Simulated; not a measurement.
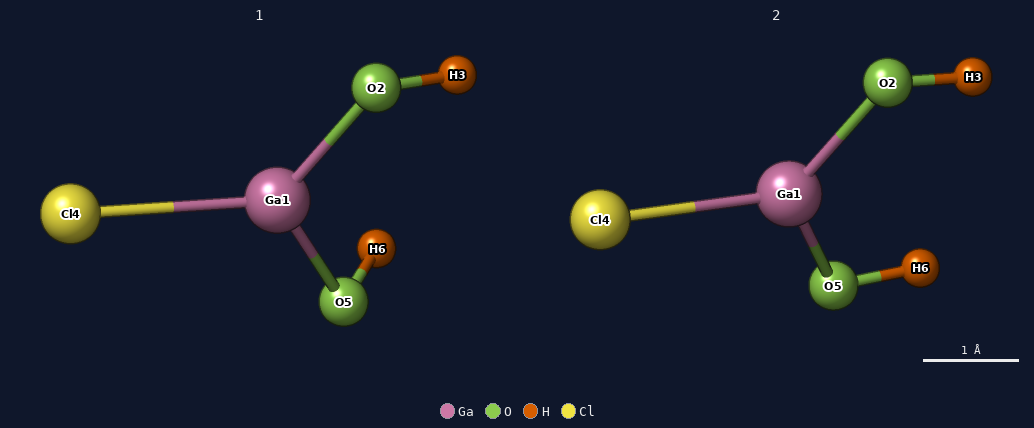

Two geometries of GaH₂O₂Cl, drawn at one scale. One is the start of a relaxation, the other its converged end. Style: ball-and-stick. Shown from a free direction.

Level of theory: RKS PBE-D4/def2-SVP. Set-up: no spin polarisation; force threshold 0.02 eV/Å; at most 40 steps.

> Which geometry has the lower energy?

Structure 2 is the relaxed one. The run prepares the start of a later molecular dynamics calculation, from a guessed geometry. The atom that moves furthest after the best rigid fit is O5 (0.43 Å). Largest moves by element: O 0.43 Å, H 0.40 Å, Cl 0.20 Å, Ga 0.12 Å. Among the contacts that change: Ga1–Cl4 2.240 → 2.138 Å, O2–H3 1.010 → 0.975 Å, Ga1–O2 1.790 → 1.795 Å. Bond angles that change, for instance: O2–Ga1–O5 120.0° → 126.3°, O2–Ga1–Cl4 120.0° → 116.8°, Ga1–O5–H6 109.5° → 112.3°. Among other motions, groups turn about Ga1–O5 by about 60°. The energy falls by 5.41 kcal/mol in 7 geometry steps. Largest force component: 1.3 eV/Å at the start, 0.006 eV/Å at the end. Cost: 11 s on 1 thread of Intel(R) Xeon(R) 6975P-C (Granite Rapids), on a shared host, peak memory 0.14 GiB.
